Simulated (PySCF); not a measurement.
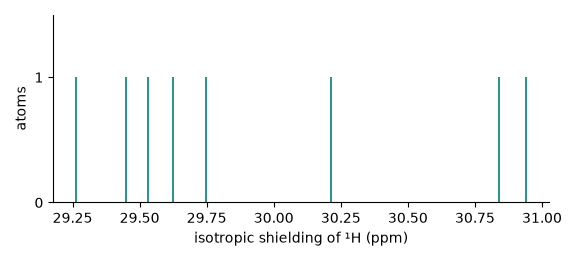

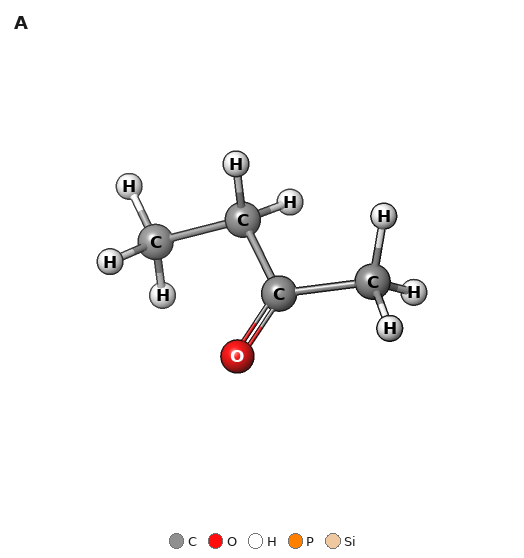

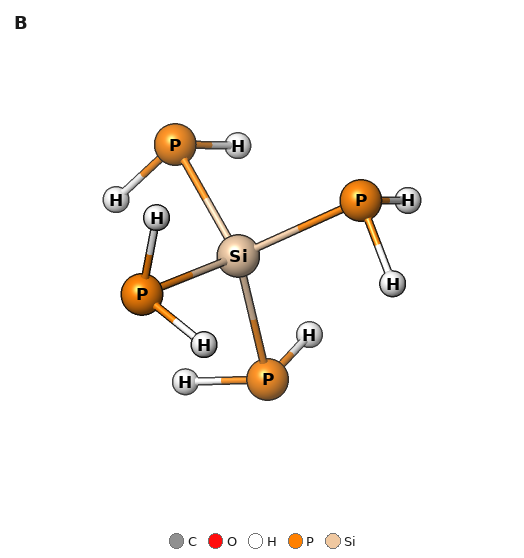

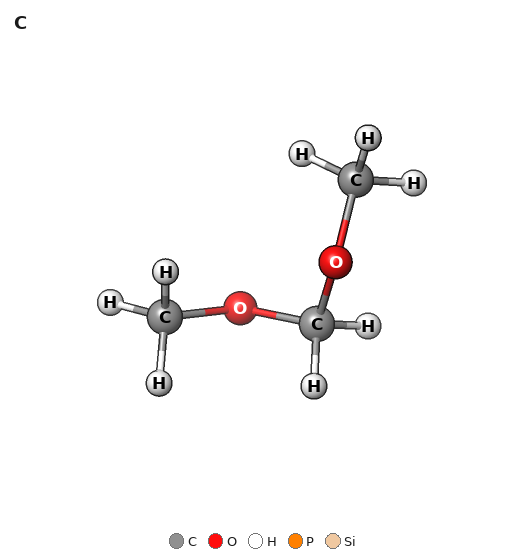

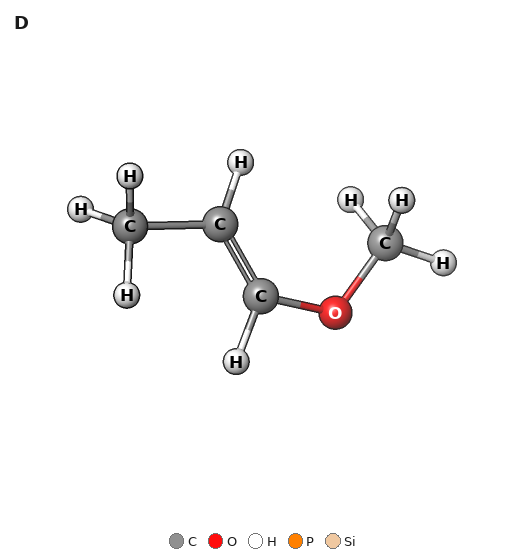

The sticks are computed shieldings of one of the molecules, for one fixed geometry (GFN2-xTB) with near-equal lines merged to their mean. Low shielding means a high chemical shift. Method: GIAO PBE0/pcSseg-1 NMR shielding, non-relativistic, gas phase (PySCF 2.14.0).

Match the spectrum to a structure.

Answer. A, `CCC(C)=O`. Its 8 H atoms give lines at 29.26, 29.45, 29.53, 29.62, 29.75, 30.21, 30.84, 30.94 ppm.

Time and hardware: 4 timed runs behind this (PBE0/pcSseg-1 NMR shielding; inputs of 13 atoms) took 7.4 to 18 s of wall time each, on one thread (processor not recorded).
